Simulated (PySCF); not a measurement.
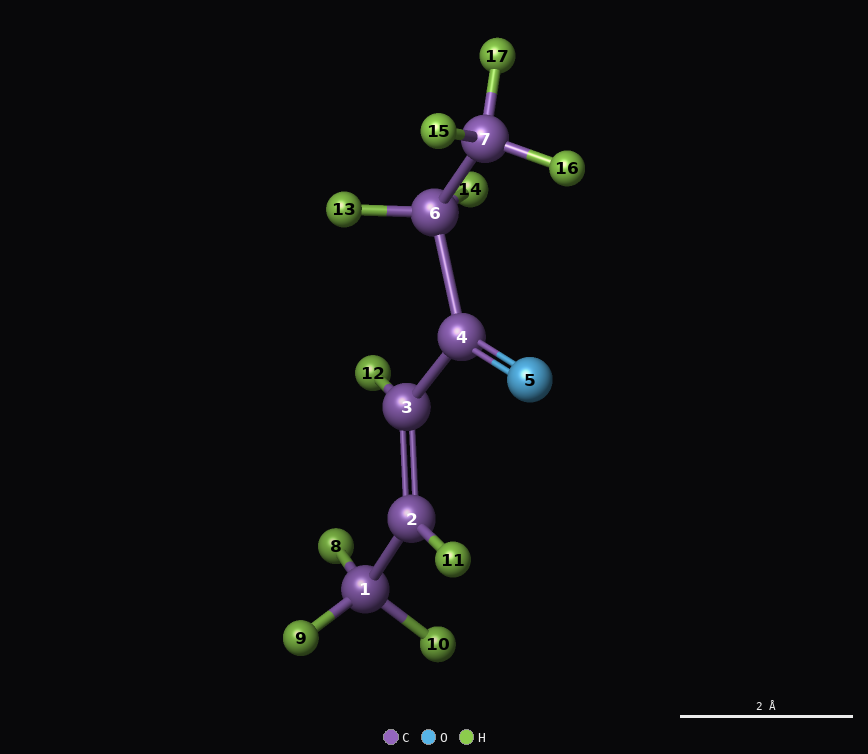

Geometry: a frame of a GFN2-xTB molecular-dynamics simulation, not a minimum.

List the bonds and their lengths.

| bond | length (Å) | order |
| --- | --- | --- |
| C1–C2 | 1.445 | single |
| C1–H8 | 1.073 | single |
| C1–H9 | 1.058 | single |
| C1–H10 | 1.128 | single |
| C2–C3 | 1.301 | double |
| C2–H11 | 1.094 | single |
| C3–C4 | 1.463 | single |
| C3–H12 | 1.052 | single |
| C4–O5 | 1.209 | double |
| C4–C6 | 1.495 | single |
| C6–C7 | 1.502 | single |
| C6–H13 | 1.059 | single |
| C6–H14 | 1.094 | single |
| C7–H15 | 1.047 | single |
| C7–H16 | 1.065 | single |
| C7–H17 | 1.069 | single |

The PBE0/pcSseg-1 NMR shielding run behind this (17 atoms in its input) needed 52 s of wall time on one thread (processor not recorded).
